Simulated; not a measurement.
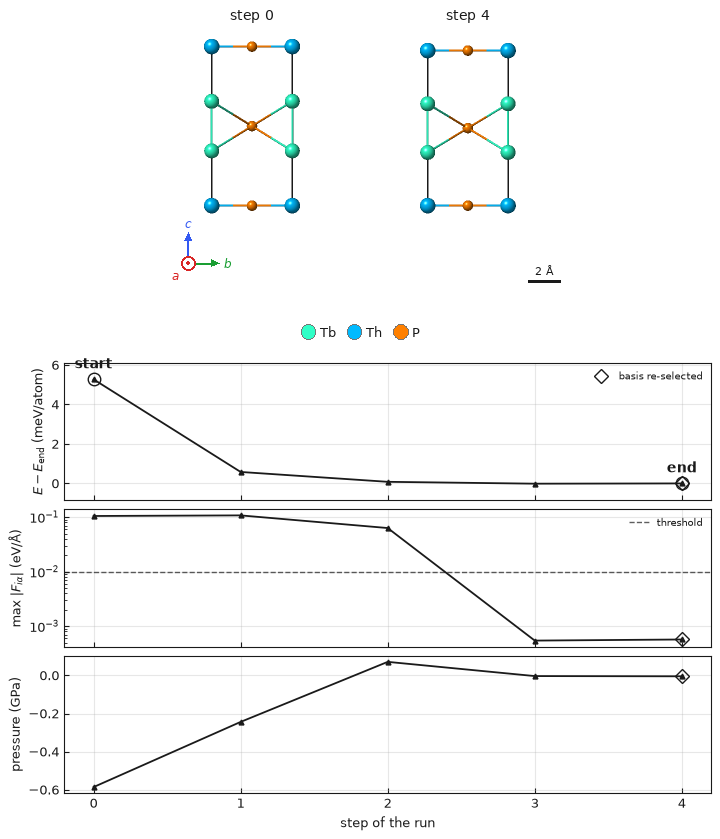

First and last geometry of a relaxation of a crystal of Tb2ThP3 (a generated structure, set up in P4/mmm), with the history of the run. The picture is a ball-and-stick view of the cell of the calculation, seen along the a axis.

All numbers below come from DFT PBE, scalar-relativistic, plane waves, PAW; 4f electrons in the core of a trivalent norm-conserving potential. (plane-wave cutoff 690 eV; k-point mesh 8 × 8 × 4; occupations gaussian; smearing width 0.1 eV; no spin polarisation; cell and atoms relaxed; force threshold 0.01 eV/Å; at most 80 steps)

Q: Read the history and describe the run.

A: It converged. Over 3 accepted moves (4 points after the start) the energy falls by 5.3 meV per atom. Largest force component: 0.1 eV/Å at the start, 0.00057 eV/Å at the end. The pressure goes from −0.59 to 0.00 GPa. At 1 point the geometry stayed and the basis and grid were re-selected for the new cell (energy shift of less than 0.05 meV per atom at most each time). The largest moves relative to the cell, 0.010 Å, are those of Tb atoms. P and Th stay in place. The drawn cell changes as follows: a = b 5.068 → 5.051 Å (−0.3 %), c 10.000 → 9.748 Å (−2.5 %); the volume changes by −3.1 %. Some distances before and after: Tb–Th 3.442 → 3.345 Å, Tb–Tb 3.116 → 3.058 Å, P–Tb 3.907 → 3.885 Å, P–Th 2.534 → 2.526 Å. The space group stays P4/mmm (No. 123). Cost: 6.3 min on 1 thread of Arm Neoverse V1, on a shared host, peak memory 0.96 GiB.

Limits of the set-up: without a dispersion correction the spacing of layers or molecules that only dispersion holds together is unreliable.
